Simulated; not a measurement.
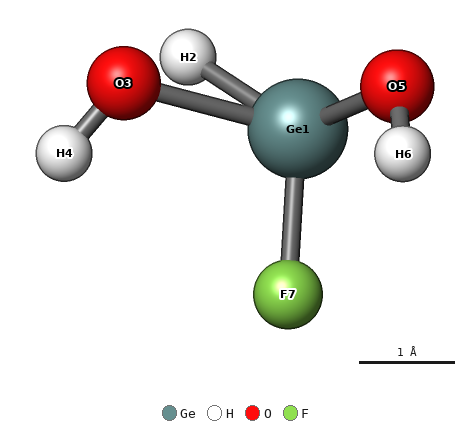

Figure 1. The starting structure (ball-and-stick view, seen at a tilt; atoms are numbered from 1 in the order of the input). Sticks mark near contacts. Bond lengths as drawn: F–Ge 1.75 Å, Ge–H 1.61 Å, Ge–O 1.76 to 1.95 Å and H–O 0.97 Å.

**Run report: GeH3O2F, molecular dynamics (part 1 of 3)**

System: GeH3O2F.
Method: RKS PBE0-D4/def2-SVP.

It belongs to a series of runs on one base structure; here: dynamics from the highest image of the converged band. Figures and captions count atoms from 1; the log counts them from 0 in places.

Input file
```yaml
crystal:
  periodic: [false, false, false]
  atoms:
    - { symbol: Ge, position_ang: [-0.269323, 0.023134, 0.550216] }
    - { symbol: H, position_ang: [0.93817, -0.127436, 1.604466] }
    - { symbol: O, position_ang: [1.664951, 0.056789, 0.348625] }
    - { symbol: H, position_ang: [2.042429, -0.765075, -0.005943] }
    - { symbol: O, position_ang: [-0.96053, 1.372509, -0.34524] }
    - { symbol: H, position_ang: [-1.13262, 1.134113, -1.266611] }
    - { symbol: F, position_ang: [-0.655077, -1.359134, -0.451313] }
basis:
  gaussian: { orbitals: def2-SVP }
hamiltonian:
  xc: pbe0
  dispersion: d4
md:
  timestep: 0.5
  n_steps: 200
  ensemble: nve
  temperature: 300.0
  initial_velocities: maxwell_boltzmann
  seed: 7719
```

Run on 2 threads of Intel Xeon (Granite Rapids), 32 GiB of memory available, shared host.

Launched with:
```bash
dft run input.yaml --threads 2 --pin off --max-ram 3072MiB --backend cpu --events-out ev --progress --plain --runs-dir out
```

What the program printed
```
Engine: dft, x86_64-unknown-linux-gnu
Functional definition: PBE0
  parameter a = 0.25
  parameter kappa = 0.804
  parameter beta = 0.06672455060314922
  exchange = (1 - a)*pbe_x(kappa = kappa, mu = beta*pi^2/3) + a*exact_x
  correlation = pbe_c(beta = beta)
922 factors; integrals over basis functions are off by at most 2.7e-4 eV
mean field evaluation 1: about -63342.5583 eV, gradient 7.1e1 eV
mean field evaluation 2: about -63317.2405 eV, gradient 1.3e2 eV
mean field evaluation 4: about -63351.1329 eV, gradient 8.4e0 eV
mean field evaluation 8: about -63351.2779 eV, gradient 2.0e-1 eV
mean field evaluation 16: about -63351.2780 eV, gradient 3.6e-5 eV
mean field -63351.27801512 eV, -2328.1165260170 hartree, gradient 3.6e-5 eV, S^2 0.000000; 0 other end points of the search recorded, 0 dependent functions left out
the calculation of the forces begins
reference -63351.27803743 eV, -2328.1165268369 hartree; 30, 30 occupied and 59, 59 virtual orbitals, 922 factors
md step     0: t =     0.00 fs  T =   300.0 K  F+E_penalty+E_count = -63351.36858471 eV  E_kin = 0.193890 eV  conserved = -63351.17469472 eV  (27 SCF iters)
these checks for a lower state are left out or cut short: starts, cluster_reference, orbital_swaps, neighbouring_geometries, increment
922 factors; integrals over basis functions are off by at most 2.7e-4 eV
mean field -63351.27684161 eV, -2328.1164828915 hartree, gradient 1.2e-5 eV, S^2 0.000000; 0 other end points of the search recorded, 0 dependent functions left out
the calculation of the forces begins
reference -63351.27686395 eV, -2328.1164837124 hartree; 30, 30 occupied and 59, 59 virtual orbitals, 922 factors
md step     1: t =     0.50 fs  T =   298.3 K  F+E_penalty+E_count = -63351.36749254 eV  E_kin = 0.192817 eV  conserved = -63351.17467538 eV  (33 SCF iters)
[... from here on the SCF iterations and repeated set-up lines of each step are left out, up to the last step ...]
md step     2: t =     1.00 fs  T =   294.2 K  F+E_penalty+E_count = -63351.36478156 eV  E_kin = 0.190143 eV  conserved = -63351.17463858 eV  (32 SCF iters)
md step     3: t =     1.50 fs  T =   288.5 K  F+E_penalty+E_count = -63351.36101552 eV  E_kin = 0.186428 eV  conserved = -63351.17458800 eV  (32 SCF iters)
md step     4: t =     2.00 fs  T =   282.3 K  F+E_penalty+E_count = -63351.35698359 eV  E_kin = 0.182455 eV  conserved = -63351.17452814 eV  (32 SCF iters)
md step     5: t =     2.50 fs  T =   277.2 K  F+E_penalty+E_count = -63351.35363141 eV  E_kin = 0.179169 eV  conserved = -63351.17446211 eV  (32 SCF iters)
md step     6: t =     3.00 fs  T =   274.8 K  F+E_penalty+E_count = -63351.35200797 eV  E_kin = 0.177616 eV  conserved = -63351.17439155 eV  (32 SCF iters)
md step     7: t =     3.50 fs  T =   276.8 K  F+E_penalty+E_count = -63351.35323842 eV  E_kin = 0.178923 eV  conserved = -63351.17431563 eV  (32 SCF iters)
md step     8: t =     4.00 fs  T =   285.2 K  F+E_penalty+E_count = -63351.35853415 eV  E_kin = 0.184303 eV  conserved = -63351.17423111 eV  (31 SCF iters)
md step     9: t =     4.50 fs  T =   301.9 K  F+E_penalty+E_count = -63351.36924272 eV  E_kin = 0.195110 eV  conserved = -63351.17413238 eV  (30 SCF iters)
md step    10: t =     5.00 fs  T =   329.4 K  F+E_penalty+E_count = -63351.38693513 eV  E_kin = 0.212922 eV  conserved = -63351.17401271 eV  (30 SCF iters)
md step    11: t =     5.50 fs  T =   370.8 K  F+E_penalty+E_count = -63351.41351655 eV  E_kin = 0.239651 eV  conserved = -63351.17386549 eV  (31 SCF iters)
md step    12: t =     6.00 fs  T =   429.6 K  F+E_penalty+E_count = -63351.45133542 eV  E_kin = 0.277646 eV  conserved = -63351.17368948 eV  (31 SCF iters)
md step    13: t =     6.50 fs  T =   510.2 K  F+E_penalty+E_count = -63351.50322522 eV  E_kin = 0.329727 eV  conserved = -63351.17349811 eV  (30 SCF iters, 3 dispersion substeps)
md step    14: t =     7.00 fs  T =   617.3 K  F+E_penalty+E_count = -63351.57233649 eV  E_kin = 0.398993 eV  conserved = -63351.17334380 eV  (30 SCF iters, 3 dispersion substeps)
md step    15: t =     7.50 fs  T =   755.2 K  F+E_penalty+E_count = -63351.66143286 eV  E_kin = 0.488071 eV  conserved = -63351.17336188 eV  (31 SCF iters, 3 dispersion substeps)
md step    16: t =     8.00 fs  T =   924.0 K  F+E_penalty+E_count = -63351.77101754 eV  E_kin = 0.597171 eV  conserved = -63351.17384606 eV  (30 SCF iters, 3 dispersion substeps)
md step    17: t =     8.50 fs  T =  1114.1 K  F+E_penalty+E_count = -63351.89533273 eV  E_kin = 0.720033 eV  conserved = -63351.17529984 eV  (26 SCF iters, 3 dispersion substeps)
md step    18: t =     9.00 fs  T =  1295.9 K  F+E_penalty+E_count = -63352.01581469 eV  E_kin = 0.837562 eV  conserved = -63351.17825248 eV  (30 SCF iters, 3 dispersion substeps)
md step    19: t =     9.50 fs  T =  1412.8 K  F+E_penalty+E_count = -63352.09544319 eV  E_kin = 0.913124 eV  conserved = -63351.18231881 eV  (30 SCF iters, 3 dispersion substeps)
md step    20: t =    10.00 fs  T =  1398.2 K  F+E_penalty+E_count = -63352.08801825 eV  E_kin = 0.903636 eV  conserved = -63351.18438232 eV  (30 SCF iters, 3 dispersion substeps)
md step    21: t =    10.50 fs  T =  1246.8 K  F+E_penalty+E_count = -63351.98490054 eV  E_kin = 0.805823 eV  conserved = -63351.17907763 eV  (29 SCF iters, 3 dispersion substeps)
md step    22: t =    11.00 fs  T =  1102.7 K  F+E_penalty+E_count = -63351.88080494 eV  E_kin = 0.712687 eV  conserved = -63351.16811815 eV  (29 SCF iters, 3 dispersion substeps)
md step    23: t =    11.50 fs  T =  1184.7 K  F+E_penalty+E_count = -63351.93190388 eV  E_kin = 0.765693 eV  conserved = -63351.16621118 eV  (29 SCF iters, 3 dispersion substeps)
md step    24: t =    12.00 fs  T =  1523.4 K  F+E_penalty+E_count = -63352.16206712 eV  E_kin = 0.984570 eV  conserved = -63351.17749713 eV  (30 SCF iters, 3 dispersion substeps)
md step    25: t =    12.50 fs  T =  1898.1 K  F+E_penalty+E_count = -63352.41373012 eV  E_kin = 1.226770 eV  conserved = -63351.18696044 eV  (29 SCF iters, 3 dispersion substeps)
md step    26: t =    13.00 fs  T =  2093.3 K  F+E_penalty+E_count = -63352.54027635 eV  E_kin = 1.352927 eV  conserved = -63351.18734894 eV  (29 SCF iters, 3 dispersion substeps)
md step    27: t =    13.50 fs  T =  2066.5 K  F+E_penalty+E_count = -63352.51862308 eV  E_kin = 1.335610 eV  conserved = -63351.18301330 eV  (30 SCF iters, 3 dispersion substeps)
md step    28: t =    14.00 fs  T =  1892.9 K  F+E_penalty+E_count = -63352.40192889 eV  E_kin = 1.223408 eV  conserved = -63351.17852094 eV  (30 SCF iters, 3 dispersion substeps)
md step    29: t =    14.50 fs  T =  1668.0 K  F+E_penalty+E_count = -63352.25344442 eV  E_kin = 1.078043 eV  conserved = -63351.17540138 eV  (30 SCF iters, 3 dispersion substeps)
md step    30: t =    15.00 fs  T =  1464.1 K  F+E_penalty+E_count = -63352.11981475 eV  E_kin = 0.946232 eV  conserved = -63351.17358227 eV  (30 SCF iters, 3 dispersion substeps)
md step    31: t =    15.50 fs  T =  1325.5 K  F+E_penalty+E_count = -63352.02932678 eV  E_kin = 0.856698 eV  conserved = -63351.17262864 eV  (29 SCF iters, 3 dispersion substeps)
md step    32: t =    16.00 fs  T =  1276.5 K  F+E_penalty+E_count = -63351.99719196 eV  E_kin = 0.825006 eV  conserved = -63351.17218645 eV  (31 SCF iters, 3 dispersion substeps)
md step    33: t =    16.50 fs  T =  1328.3 K  F+E_penalty+E_count = -63352.03055426 eV  E_kin = 0.858466 eV  conserved = -63351.17208870 eV  (30 SCF iters, 3 dispersion substeps)
md step    34: t =    17.00 fs  T =  1483.3 K  F+E_penalty+E_count = -63352.13102242 eV  E_kin = 0.958653 eV  conserved = -63351.17236926 eV  (30 SCF iters, 3 dispersion substeps)
md step    35: t =    17.50 fs  T =  1734.2 K  F+E_penalty+E_count = -63352.29409862 eV  E_kin = 1.120818 eV  conserved = -63351.17328089 eV  (27 SCF iters, 3 dispersion substeps)
md step    36: t =    18.00 fs  T =  2057.9 K  F+E_penalty+E_count = -63352.50531094 eV  E_kin = 1.330000 eV  conserved = -63351.17531056 eV  (29 SCF iters, 3 dispersion substeps)
md step    37: t =    18.50 fs  T =  2404.7 K  F+E_penalty+E_count = -63352.73328981 eV  E_kin = 1.554184 eV  conserved = -63351.17910541 eV  (30 SCF iters, 3 dispersion substeps)
md step    38: t =    19.00 fs  T =  2687.5 K  F+E_penalty+E_count = -63352.92183644 eV  E_kin = 1.736937 eV  conserved = -63351.18489977 eV  (29 SCF iters, 3 dispersion substeps)
md step    39: t =    19.50 fs  T =  2785.7 K  F+E_penalty+E_count = -63352.99098905 eV  E_kin = 1.800406 eV  conserved = -63351.19058343 eV  (29 SCF iters, 3 dispersion substeps)
md step    40: t =    20.00 fs  T =  2609.3 K  F+E_penalty+E_count = -63352.87552805 eV  E_kin = 1.686401 eV  conserved = -63351.18912740 eV  (30 SCF iters, 3 dispersion substeps)
md step    41: t =    20.50 fs  T =  2246.9 K  F+E_penalty+E_count = -63352.62646845 eV  E_kin = 1.452169 eV  conserved = -63351.17429911 eV  (29 SCF iters, 3 dispersion substeps)
md step    42: t =    21.00 fs  T =  2029.3 K  F+E_penalty+E_count = -63352.47206809 eV  E_kin = 1.311516 eV  conserved = -63351.16055213 eV  (29 SCF iters, 3 dispersion substeps)
md step    43: t =    21.50 fs  T =  2214.6 K  F+E_penalty+E_count = -63352.60091646 eV  E_kin = 1.431316 eV  conserved = -63351.16960058 eV  (30 SCF iters, 3 dispersion substeps)
md step    44: t =    22.00 fs  T =  2635.5 K  F+E_penalty+E_count = -63352.88989866 eV  E_kin = 1.703338 eV  conserved = -63351.18656057 eV  (30 SCF iters, 3 dispersion substeps)
md step    45: t =    22.50 fs  T =  2934.7 K  F+E_penalty+E_count = -63353.08781208 eV  E_kin = 1.896685 eV  conserved = -63351.19112722 eV  (29 SCF iters, 3 dispersion substeps)
md step    46: t =    23.00 fs  T =  2959.0 K  F+E_penalty+E_count = -63353.09865203 eV  E_kin = 1.912388 eV  conserved = -63351.18626407 eV  (30 SCF iters, 3 dispersion substeps)
md step    47: t =    23.50 fs  T =  2772.2 K  F+E_penalty+E_count = -63352.97176718 eV  E_kin = 1.791701 eV  conserved = -63351.18006651 eV  (30 SCF iters, 3 dispersion substeps)
md step    48: t =    24.00 fs  T =  2499.2 K  F+E_penalty+E_count = -63352.79095785 eV  E_kin = 1.615221 eV  conserved = -63351.17573661 eV  (30 SCF iters, 3 dispersion substeps)
md step    49: t =    24.50 fs  T =  2238.4 K  F+E_penalty+E_count = -63352.62004286 eV  E_kin = 1.446693 eV  conserved = -63351.17334973 eV  (29 SCF iters, 3 dispersion substeps)
md step    50: t =    25.00 fs  T =  2048.5 K  F+E_penalty+E_count = -63352.49616387 eV  E_kin = 1.323948 eV  conserved = -63351.17221626 eV  (30 SCF iters, 3 dispersion substeps)
md step    51: t =    25.50 fs  T =  1958.8 K  F+E_penalty+E_count = -63352.43771792 eV  E_kin = 1.265944 eV  conserved = -63351.17177375 eV  (32 SCF iters, 3 dispersion substeps)
md step    52: t =    26.00 fs  T =  1981.0 K  F+E_penalty+E_count = -63352.45207575 eV  E_kin = 1.280297 eV  conserved = -63351.17177835 eV  (31 SCF iters, 3 dispersion substeps)
md step    53: t =    26.50 fs  T =  2114.9 K  F+E_penalty+E_count = -63352.53914598 eV  E_kin = 1.366835 eV  conserved = -63351.17231063 eV  (30 SCF iters, 3 dispersion substeps)
md step    54: t =    27.00 fs  T =  2346.3 K  F+E_penalty+E_count = -63352.69016010 eV  E_kin = 1.516391 eV  conserved = -63351.17376924 eV  (27 SCF iters, 3 dispersion substeps)
md step    55: t =    27.50 fs  T =  2638.2 K  F+E_penalty+E_count = -63352.88191235 eV  E_kin = 1.705080 eV  conserved = -63351.17683218 eV  (31 SCF iters, 3 dispersion substeps)
md step    56: t =    28.00 fs  T =  2917.6 K  F+E_penalty+E_count = -63353.06776615 eV  E_kin = 1.885641 eV  conserved = -63351.18212487 eV  (31 SCF iters, 3 dispersion substeps)
md step    57: t =    28.50 fs  T =  3068.3 K  F+E_penalty+E_count = -63353.17186209 eV  E_kin = 1.983041 eV  conserved = -63351.18882112 eV  (29 SCF iters, 3 dispersion substeps)
md step    58: t =    29.00 fs  T =  2966.2 K  F+E_penalty+E_count = -63353.10873692 eV  E_kin = 1.917062 eV  conserved = -63351.19167460 eV  (30 SCF iters, 3 dispersion substeps)
md step    59: t =    29.50 fs  T =  2605.9 K  F+E_penalty+E_count = -63352.86592733 eV  E_kin = 1.684161 eV  conserved = -63351.18176643 eV  (29 SCF iters, 3 dispersion substeps)
md step    60: t =    30.00 fs  T =  2244.2 K  F+E_penalty+E_count = -63352.61432361 eV  E_kin = 1.450416 eV  conserved = -63351.16390773 eV  (29 SCF iters, 3 dispersion substeps)
md step    61: t =    30.50 fs  T =  2234.5 K  F+E_penalty+E_count = -63352.60821696 eV  E_kin = 1.444152 eV  conserved = -63351.16406481 eV  (30 SCF iters, 3 dispersion substeps)
md step    62: t =    31.00 fs  T =  2575.3 K  F+E_penalty+E_count = -63352.84608964 eV  E_kin = 1.664435 eV  conserved = -63351.18165440 eV  (29 SCF iters, 3 dispersion substeps)
md step    63: t =    31.50 fs  T =  2918.4 K  F+E_penalty+E_count = -63353.07717107 eV  E_kin = 1.886184 eV  conserved = -63351.19098678 eV  (30 SCF iters, 3 dispersion substeps)
md step    64: t =    32.00 fs  T =  3017.3 K  F+E_penalty+E_count = -63353.13814108 eV  E_kin = 1.950070 eV  conserved = -63351.18807096 eV  (30 SCF iters, 3 dispersion substeps)
md step    65: t =    32.50 fs  T =  2879.0 K  F+E_penalty+E_count = -63353.04248003 eV  E_kin = 1.860689 eV  conserved = -63351.18179109 eV  (30 SCF iters, 3 dispersion substeps)
md step    66: t =    33.00 fs  T =  2619.0 K  F+E_penalty+E_count = -63352.86971733 eV  E_kin = 1.692689 eV  conserved = -63351.17702881 eV  (31 SCF iters, 3 dispersion substeps)
md step    67: t =    33.50 fs  T =  2341.9 K  F+E_penalty+E_count = -63352.68787971 eV  E_kin = 1.513571 eV  conserved = -63351.17430890 eV  (31 SCF iters, 3 dispersion substeps)
md step    68: t =    34.00 fs  T =  2112.9 K  F+E_penalty+E_count = -63352.53844089 eV  E_kin = 1.365564 eV  conserved = -63351.17287731 eV  (30 SCF iters, 3 dispersion substeps)
md step    69: t =    34.50 fs  T =  1968.2 K  F+E_penalty+E_count = -63352.44418252 eV  E_kin = 1.272072 eV  conserved = -63351.17211006 eV  (31 SCF iters, 3 dispersion substeps)
md step    70: t =    35.00 fs  T =  1927.5 K  F+E_penalty+E_count = -63352.41749418 eV  E_kin = 1.245726 eV  conserved = -63351.17176859 eV  (31 SCF iters, 3 dispersion substeps)
md step    71: t =    35.50 fs  T =  1998.8 K  F+E_penalty+E_count = -63352.46376177 eV  E_kin = 1.291832 eV  conserved = -63351.17192985 eV  (32 SCF iters, 3 dispersion substeps)
md step    72: t =    36.00 fs  T =  2177.3 K  F+E_penalty+E_count = -63352.58013850 eV  E_kin = 1.407208 eV  conserved = -63351.17293024 eV  (28 SCF iters, 3 dispersion substeps)
md step    73: t =    36.50 fs  T =  2437.3 K  F+E_penalty+E_count = -63352.75054023 eV  E_kin = 1.575198 eV  conserved = -63351.17534254 eV  (31 SCF iters, 3 dispersion substeps)
md step    74: t =    37.00 fs  T =  2720.0 K  F+E_penalty+E_count = -63352.93773071 eV  E_kin = 1.757906 eV  conserved = -63351.17982485 eV  (30 SCF iters, 3 dispersion substeps)
md step    75: t =    37.50 fs  T =  2923.8 K  F+E_penalty+E_count = -63353.07595000 eV  E_kin = 1.889668 eV  conserved = -63351.18628167 eV  (31 SCF iters, 3 dispersion substeps)
md step    76: t =    38.00 fs  T =  2919.4 K  F+E_penalty+E_count = -63353.07830856 eV  E_kin = 1.886805 eV  conserved = -63351.19150375 eV  (29 SCF iters, 3 dispersion substeps)
md step    77: t =    38.50 fs  T =  2638.0 K  F+E_penalty+E_count = -63352.89221510 eV  E_kin = 1.704961 eV  conserved = -63351.18725363 eV  (30 SCF iters, 3 dispersion substeps)
md step    78: t =    39.00 fs  T =  2232.8 K  F+E_penalty+E_count = -63352.61327148 eV  E_kin = 1.443087 eV  conserved = -63351.17018434 eV  (29 SCF iters, 3 dispersion substeps)
md step    79: t =    39.50 fs  T =  2070.7 K  F+E_penalty+E_count = -63352.49900218 eV  E_kin = 1.338324 eV  conserved = -63351.16067863 eV  (30 SCF iters, 3 dispersion substeps)
md step    80: t =    40.00 fs  T =  2330.4 K  F+E_penalty+E_count = -63352.68037141 eV  E_kin = 1.506110 eV  conserved = -63351.17426092 eV  (30 SCF iters, 3 dispersion substeps)
md step    81: t =    40.50 fs  T =  2753.0 K  F+E_penalty+E_count = -63352.96834443 eV  E_kin = 1.779269 eV  conserved = -63351.18907508 eV  (30 SCF iters, 3 dispersion substeps)
md step    82: t =    41.00 fs  T =  3000.9 K  F+E_penalty+E_count = -63353.12998994 eV  E_kin = 1.939501 eV  conserved = -63351.19048912 eV  (30 SCF iters, 3 dispersion substeps)
md step    83: t =    41.50 fs  T =  2980.4 K  F+E_penalty+E_count = -63353.11113791 eV  E_kin = 1.926233 eV  conserved = -63351.18490479 eV  (31 SCF iters, 3 dispersion substeps)
md step    84: t =    42.00 fs  T =  2776.8 K  F+E_penalty+E_count = -63352.97398316 eV  E_kin = 1.794658 eV  conserved = -63351.17932484 eV  (29 SCF iters, 3 dispersion substeps)
md step    85: t =    42.50 fs  T =  2505.7 K  F+E_penalty+E_count = -63352.79511315 eV  E_kin = 1.619465 eV  conserved = -63351.17564799 eV  (29 SCF iters, 3 dispersion substeps)
md step    86: t =    43.00 fs  T =  2252.5 K  F+E_penalty+E_count = -63352.62927549 eV  E_kin = 1.455759 eV  conserved = -63351.17351607 eV  (30 SCF iters, 3 dispersion substeps)
md step    87: t =    43.50 fs  T =  2069.8 K  F+E_penalty+E_count = -63352.50999371 eV  E_kin = 1.337706 eV  conserved = -63351.17228792 eV  (31 SCF iters, 3 dispersion substeps)
md step    88: t =    44.00 fs  T =  1988.7 K  F+E_penalty+E_count = -63352.45698776 eV  E_kin = 1.285325 eV  conserved = -63351.17166282 eV  (30 SCF iters, 3 dispersion substeps)
md step    89: t =    44.50 fs  T =  2024.9 K  F+E_penalty+E_count = -63352.48029626 eV  E_kin = 1.308667 eV  conserved = -63351.17162890 eV  (31 SCF iters, 3 dispersion substeps)
md step    90: t =    45.00 fs  T =  2178.3 K  F+E_penalty+E_count = -63352.58027804 eV  E_kin = 1.407846 eV  conserved = -63351.17243241 eV  (31 SCF iters, 3 dispersion substeps)
md step    91: t =    45.50 fs  T =  2428.1 K  F+E_penalty+E_count = -63352.74385025 eV  E_kin = 1.569276 eV  conserved = -63351.17457408 eV  (27 SCF iters, 3 dispersion substeps)
md step    92: t =    46.00 fs  T =  2721.2 K  F+E_penalty+E_count = -63352.93744575 eV  E_kin = 1.758738 eV  conserved = -63351.17870803 eV  (29 SCF iters, 3 dispersion substeps)
md step    93: t =    46.50 fs  T =  2961.8 K  F+E_penalty+E_count = -63353.09921341 eV  E_kin = 1.914236 eV  conserved = -63351.18497731 eV  (30 SCF iters, 3 dispersion substeps)
md step    94: t =    47.00 fs  T =  3018.8 K  F+E_penalty+E_count = -63353.14201846 eV  E_kin = 1.951070 eV  conserved = -63351.19094860 eV  (31 SCF iters, 3 dispersion substeps)
md step    95: t =    47.50 fs  T =  2797.6 K  F+E_penalty+E_count = -63352.99731973 eV  E_kin = 1.808114 eV  conserved = -63351.18920604 eV  (31 SCF iters, 3 dispersion substeps)
md step    96: t =    48.00 fs  T =  2394.0 K  F+E_penalty+E_count = -63352.72141101 eV  E_kin = 1.547226 eV  conserved = -63351.17418461 eV  (30 SCF iters, 3 dispersion substeps)
md step    97: t =    48.50 fs  T =  2141.9 K  F+E_penalty+E_count = -63352.54586036 eV  E_kin = 1.384294 eV  conserved = -63351.16156607 eV  (29 SCF iters, 3 dispersion substeps)
md step    98: t =    49.00 fs  T =  2282.5 K  F+E_penalty+E_count = -63352.64609229 eV  E_kin = 1.475149 eV  conserved = -63351.17094335 eV  (29 SCF iters, 3 dispersion substeps)
md step    99: t =    49.50 fs  T =  2643.6 K  F+E_penalty+E_count = -63352.89474080 eV  E_kin = 1.708541 eV  conserved = -63351.18619956 eV  (31 SCF iters, 3 dispersion substeps)
md step   100: t =    50.00 fs  T =  2895.5 K  F+E_penalty+E_count = -63353.06111479 eV  E_kin = 1.871342 eV  conserved = -63351.18977263 eV  (32 SCF iters, 3 dispersion substeps)
md step   101: t =    50.50 fs  T =  2904.1 K  F+E_penalty+E_count = -63353.06251358 eV  E_kin = 1.876949 eV  conserved = -63351.18556461 eV  (32 SCF iters, 3 dispersion substeps)
```

Timing: the PBE0-D4/def2-SVP dynamics run behind this (7 atoms in its input) took 3.3 min of wall time on 2 threads of Intel Xeon 6975P-C (Granite Rapids). The machine was shared, so the time is rough. The program was a development build.
